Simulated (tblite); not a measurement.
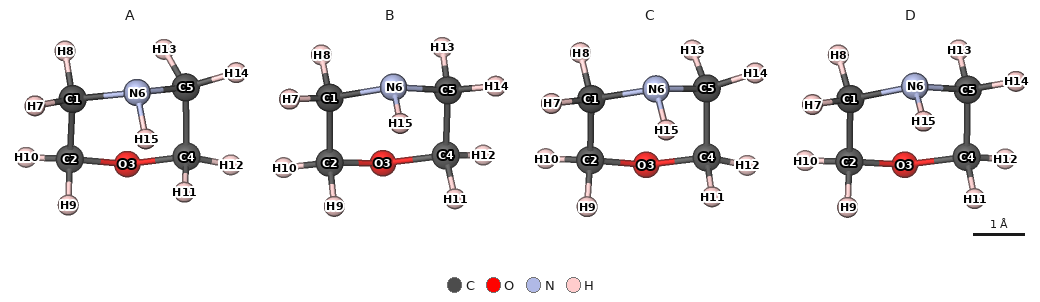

4 geometries from one relaxation of C4H9NO, in shuffled order. The picture is a ball-and-stick view, seen at a tilt.

Method: tblite 0.8.0, GFN2-xTB geometry optimisation, gas phase. 

Put them in the order of the run, from the start to the converged end.

A, C, D, B. They are steps 0, 7, 17, 50, at +0.537 eV, +0.131 eV, +0.032 eV relative to the last. The largest moves after the best rigid fit, 0.39 Å, are those of H11, H14 and H15. By element the largest moves are H 0.39 Å, N 0.13 Å, C 0.12 Å, O 0.11 Å. Among the contacts that change: O3–C4 1.365 → 1.412 Å, N6–H15 1.050 → 1.018 Å, C4–H11 1.128 → 1.103 Å, C1–C2 1.509 → 1.534 Å. Bond angles that change, for instance: O3–C4–H12 113.5° → 106.1°, C4–C5–N6 105.0° → 111.8°, C5–C4–H11 104.0° → 109.5°. Among other motions, torsion angles change about C4–C5 by about 25°, C5–N6 by about 20°. After 50 geometry steps the energy has fallen by 0.537 eV. The run took 0.14 s on 1 thread of AMD EPYC 9R45 96-Core Processor, on a shared host.
